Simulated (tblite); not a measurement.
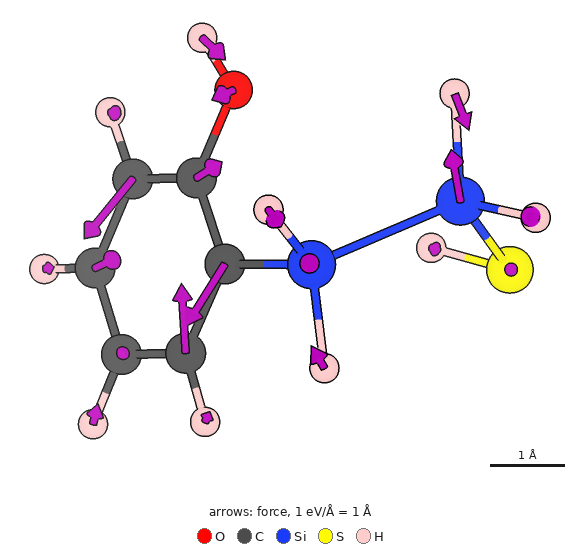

Starting geometry of C6H10OSSi2 with the computed forces as purple arrows. The picture is a ball-and-stick view, seen at a tilt.

Theory: GFN2-xTB geometry optimisation, gas phase (tblite). 

**What follows when this structure is relaxed?**

It isn't relaxed: the largest force vector, on a C atom, is 1.34 eV/Å. The final displacements have little in common with the starting forces (cosine between the two patterns 0.12). The S atom moves most after the best rigid fit: 0.78 Å. Largest moves by element: S 0.78 Å, H 0.62 Å, O 0.38 Å, C 0.23 Å, Si 0.20 Å. Among the contacts that change: H–Si 1.499 → 1.467 Å, C–C 1.413 → 1.386 Å, S–Si 2.152 → 2.167 Å, H–O 0.977 → 0.965 Å. Among the angles between lasting bonds that change: S–Si–H 108.0° → 100.5°, C–C–Si 122.8° → 116.1°, C–C–Si 119.7° → 125.8°. Among other motions, torsion angles change about S–Si by about 25°, Si–Si by about 20°. The energy falls by 19.4 kJ/mol in 160 geometry steps. The run took 3.1 s on 1 thread of Arm Neoverse N1, on a shared host.
